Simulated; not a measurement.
# The band structure of honeycomb PAs monolayer

Honeycomb PAs monolayer, with a = 3.423 Å in the plane. The plot shows bands calculated with the PBE functional (a plane-wave cutoff of 420 eV and 18 × 18 × 1 k-points). Zero is the top of the valence band.

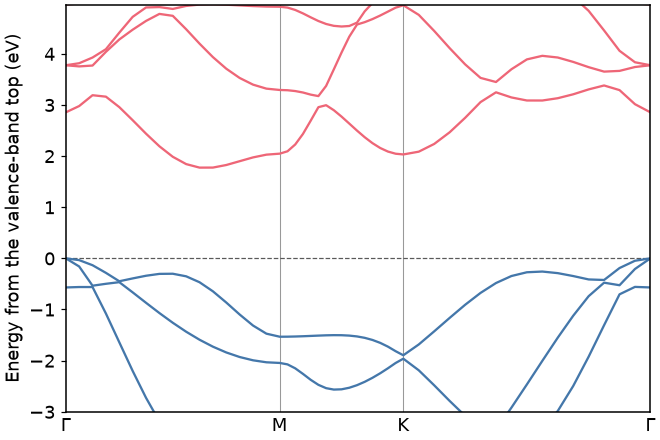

Along this path the valence-band top lies at Γ and the conduction-band bottom between M and Γ (about 38 % of the way from M). The gap between them is 1.77 eV and indirect; the smallest vertical gap is 2.19 eV, between M and Γ (about 44 % of the way from M). Gaps from PBE tend to fall short of measured ones, often by a third or more. Spin–orbit coupling isn't included.

| point | highest filled (eV) | lowest empty (eV) | difference (eV) |
| --- | --- | --- | --- |
| Γ | 0.00 | 2.85 | 2.85 |
| M | −1.53 | 2.05 | 3.58 |
| K | −1.90 | 2.03 | 3.93 |

Run time: 8.5 s on 2 threads of Arm Neoverse V1, shared host (SCF, bands and DOS, PBE-D3(BJ), AsP, 2 atoms, k-mesh 18×18×1, cutoff 420 eV).
